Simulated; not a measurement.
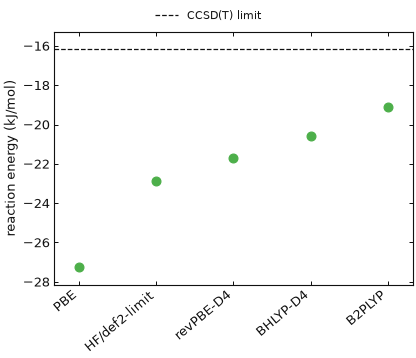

Electronic reaction energy of GeNH₃ ([NH2][GeH]) [singlet] + C₄H₁₀S (CSC(C)C) → CH₄GeS (C[S][GeH]) [singlet] + C₃H₉N (CC(C)N) (SMILES in brackets) at several levels (functionals in def2-TZVPP unless a basis is named), isolated molecules at PBE0-D4 triple-zeta geometries, minima by their frequencies, no zero-point or thermal terms. The line is frozen-core CCSD(T) at the basis limit (MP2 extrapolated from triple and quadruple zeta, plus CCSD(T) less MP2 in a smaller set). B2PLYP holds a correlation term that converges slowly with the basis, so part of the distance to the limit is basis error. No dispersion term is added to PBE and B2PLYP.

What range do the values span, the line included?

From −27.3 kJ/mol (PBE) to −16.2 kJ/mol (CCSD(T) limit).

Give the values.

```csv
level,kJ/mol,less CCSD(T) limit
PBE,−27.3,−11.1
HF/def2-limit,−22.9,−6.7
revPBE-D4,−21.7,−5.5
BHLYP-D4,−20.6,−4.4
B2PLYP,−19.1,−2.9
CCSD(T) limit,−16.2,0.0
```

Known limits of this run: no scalar relativity up to krypton; outer-core shells are correlated without core-valence functions, which makes the correlated values less sure; one conformer of each flexible molecule.
